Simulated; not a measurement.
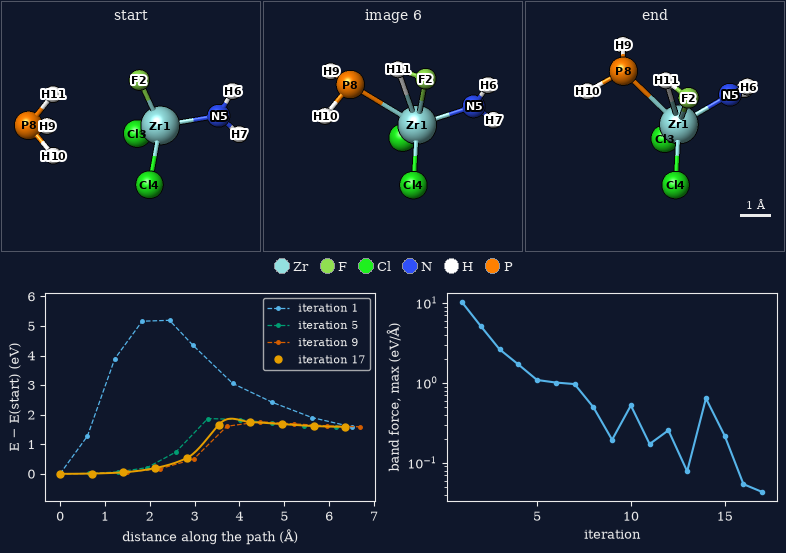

A search for the minimum-energy path of ZrPNH₅Cl₂F, made up at the start of ZrNH$_{2}$Cl$_{2}$F and PH3 by the nudged elastic band. Images are numbered from 0 (start) to 9 (end). The plot follows the band through its iterations. The picture is a ball-and-stick view, seen at a tilt.

The calculation used an electronic-structure code, RKS B3LYP/def2-SVP. Settings: 8 movable images; no climbing image; force threshold 0.05 eV/Å; iteration limit 60; starting path through a guess of the saddle point.

Q: Did the band converge, and can the barrier be trusted?

A: The run is converged, with reservations. The band converged in 17 iterations. The largest component of the band force went from 10 to 0.043 eV/Å. No image climbed, so unless symmetry puts the highest image on the saddle point, the true maximum along this path can be higher. The first iteration put the highest image at 5.19 eV. The energy climbs by 1.75 eV to image 6 and then falls by 0.16 eV, so the end point sits at +1.59 eV.

Limits of the set-up: the start holds two separate molecules, 3.0 Å apart at their closest, whose relative position is a soft coordinate and is computed without a dispersion correction.

The B3LYP/def2-SVP path search behind this (11 atoms in its input) took 4.2 min of wall time on 4 threads of Intel Xeon 6975P-C (Granite Rapids), with a peak memory of 0.46 GiB. Command: `dft run input.yaml --threads 4 --pin off --max-ram 5120MiB --backend cpu --events-out ev --progress --plain --runs-dir out`. The host was shared with other jobs. The program was a development build.
